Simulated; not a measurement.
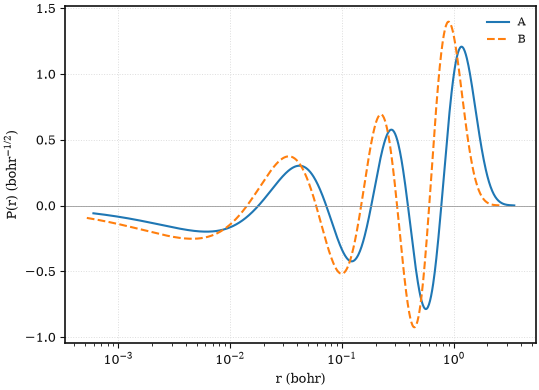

Two nuclei with the same 60 electrons, [Xe] 4f4 6s2 (4f5/2: 4), were computed: Cm³⁶⁺; Po²⁴⁺. Theory: Dirac Kohn-Sham, PBE, spin-unpolarised, spherical densities, point nucleus (computed with the in-house radial solver).

The plot shows P(r) = r R(r) of the 6s orbital in both runs (large components where relativistic).

> Which curve belongs to which run?

A is Po²⁴⁺ (⟨r⟩ = 1.15 bohr, eigenvalue −446.4 eV); B is Cm³⁶⁺ (⟨r⟩ = 0.865 bohr, eigenvalue −874.8 eV). The larger nuclear charge pulls the orbital in.

Run times: of two timed runs behind this, the shorter took 0.17 s of wall time and the longer 0.27 s, on one thread (processor not recorded).
